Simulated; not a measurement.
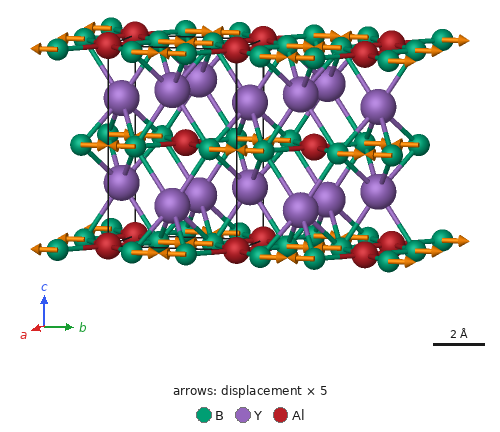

This is a relaxation of a crystal of Y2AlB2 (a generated structure, set up in Immm). The starting structure is drawn; orange arrows show the displacements (the part carried along by the change of the cell is left out), magnified 5 times.

The picture is a ball-and-stick view of the conventional cell (2 times the calculation's cell), repeated 1 × 2 × 1 with one cell outlined, seen slightly off an axis. Lengths and directions refer to the drawn axes.

The start is a swapped structure.

Level of theory: DFT, PAW plane waves, PBE.

Input file:
```yaml
crystal:
  lattice:
    - [0.0, 0.0, 3.746425]
    - [4.006824, -2.658574, 1.873212]
    - [4.006824, 2.658574, -1.873212]
  atoms:
    - { symbol: B, position: [0.7898, 0.7102, 0.2898] }
    - { symbol: B, position: [0.2102, 0.2898, 0.7102] }
    - { symbol: "Y", position: [0.5, 0.71145, 0.71145] }
    - { symbol: "Y", position: [0.5, 0.28855, 0.28855] }
    - { symbol: Al, position: [0.0, 0.0, 0.0] }
  symmetry: { tolerance: 0.0003 }
kpoints:
  mp_grid: { grid: [6, 6, 6], shift: [0, 0, 0] }
magnetization:
  spin_polarized: false
scf:
  occupations: { method: fermi_dirac, width: 0.0155 }
  lower_state_search: "off"
hamiltonian:
  pseudopotentials: { kind: paw }
  xc: pbe
basis:
  ecutwfc: 420
  fft_grid_basis: typed
relax:
  max_steps: 80
  cell: { p_target: 5.0 }
  f_tol: 0.03
output:
  forces: true
  stress: true
  eigenvalues: true
  bader: true
  populations: true
  elf: true
  write_potential: true
  volumetric_format: npy
  dos:
    e_range: [-12, 8]
    de: 0.05
    projected: { site_lists: { Al: [Al], B: [B], "Y": ["Y"] } }
  write_density: true
checkpoint:
  read: saved_state
```

Run as
```bash
dft run input.yaml --threads 2 --pin off --max-ram 2560MiB --backend cpu --events-out ev --progress --plain --runs-dir out
```

> Describe the change and its energy.

The largest moves relative to the cell, 0.23 Å, are those of B1 and B2. B2 goes along +b. Largest moves by element: B 0.23 Å, Y 0.03 Å. Al stays in place. The drawn cell changes as follows: a 3.746 → 3.654 Å (−2.5 %), b 5.317 → 5.110 Å (−3.9 %), c 8.014 → 8.429 Å (+5.2 %); the volume changes by −1.4 %. Among the contacts that change: B1–B2 2.235 → 1.692 Å, B1–Y3 2.779 → 3.001 Å, Y3–Y4 3.389 → 3.495 Å, B1–Y3 (another image) 2.762 → 2.666 Å. New near contacts form: B1–B2 (2.24 → 1.69 Å). Among the angles between lasting bonds that change: B1–Al5–B2 78.9° → 86.2°, B1–Al5–B1 101.1° → 93.8°, B1–Y4–B2 104.3° → 98.1°. The space group stays Immm (No. 71). The energy falls by 0.616 eV per cell of the calculation in 7 accepted moves (10 points after the start). With the target pressure of 5 GPa, the enthalpy E + pV changes by −0.651 eV per cell of the calculation. Largest force component: 0.96 eV/Å at the start, 0.0016 eV/Å at the end. Pressure: 2.46 GPa at the start and 4.99 GPa at the end. The line search rejected the trial step at point 3 of the run, counted from 0. The SCF was repeated twice at an unchanged geometry on a basis and grid sized afresh for the cell, which shifted the energy by 0.3 meV per cell of the calculation at most.

The run behind this (5 atoms in its input) took 54 s of wall time on 2 threads of Arm Neoverse V1, with a peak memory of 0.41 GiB. The host was shared, and the program was a development build.
